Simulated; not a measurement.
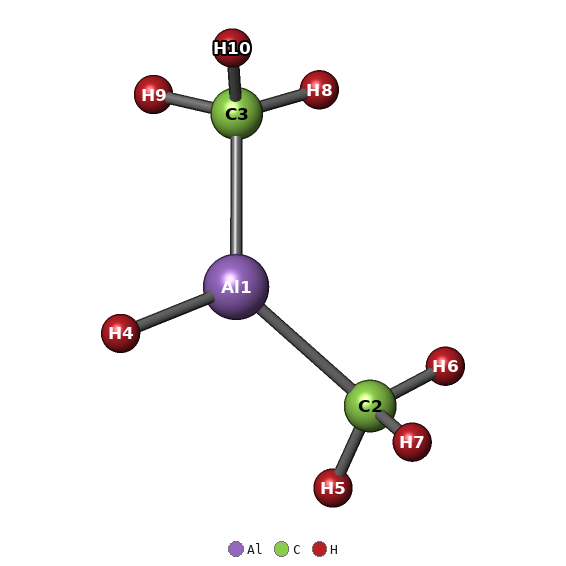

Harmonic vibrations computed with RKS PBE0-D4/def2-TZVP at a stationary point of the same level.

Is this a minimum or a saddle point?

A minimum: no imaginary frequency, and the lowest mode lies at 30 cm⁻¹.

List the wavenumbers.

24 modes: 30, 41, 176, 380, 508, 537, 568, 678, 710, 739, 782, 1216, 1218, 1434, 1438, 1443, 1444, 1888, 3029, 3030, 3098, 3098, 3127, 3128 cm⁻¹.

A run of the PBE0-D4/def2-TZVP vibrational analysis behind this (10 atoms in its input) needed 39 s on 4 threads of Arm Neoverse V2. The host was shared, and the program was a development build.
